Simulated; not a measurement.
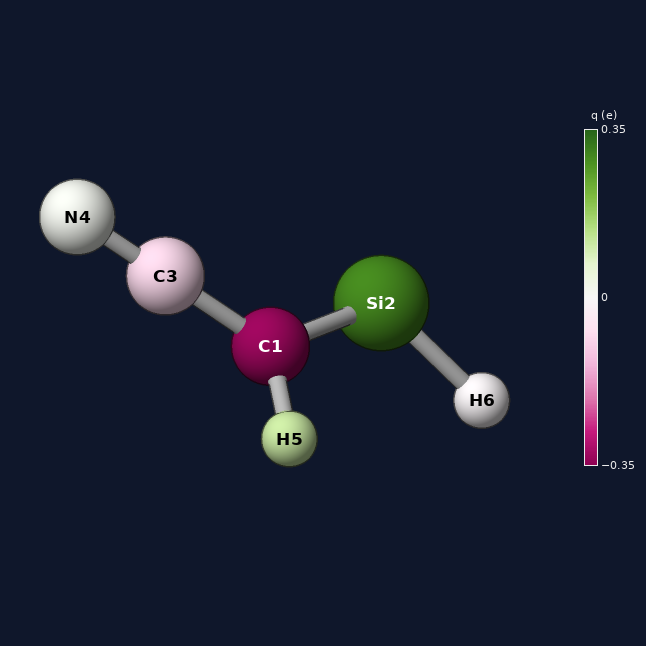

Atoms are coloured by their Mulliken charges. The species is neutral and a spin doublet. The geometry was computed by an optimisation with PBE-D4/def2-SVP. No frequency run is at hand to confirm it as a minimum. Level of theory: UKS PBE-D4/def2-SVP.

Give the Mulliken charges atom by atom.

```json
{"atom": "C1", "value (e)": "−0.33"}
{"atom": "Si2", "value (e)": "0.29"}
{"atom": "C3", "value (e)": "−0.08"}
{"atom": "N4", "value (e)": "0.01"}
{"atom": "H5", "value (e)": "0.11"}
{"atom": "H6", "value (e)": "−0.01"}
```

Mulliken values depend strongly on the basis set and can even reverse the polarity of a bond.

Time and hardware: the run behind this (6 atoms in its input) took 22 s (wall time) on 2 threads of Arm Neoverse V1. The host was shared with other jobs. The program was a development build.
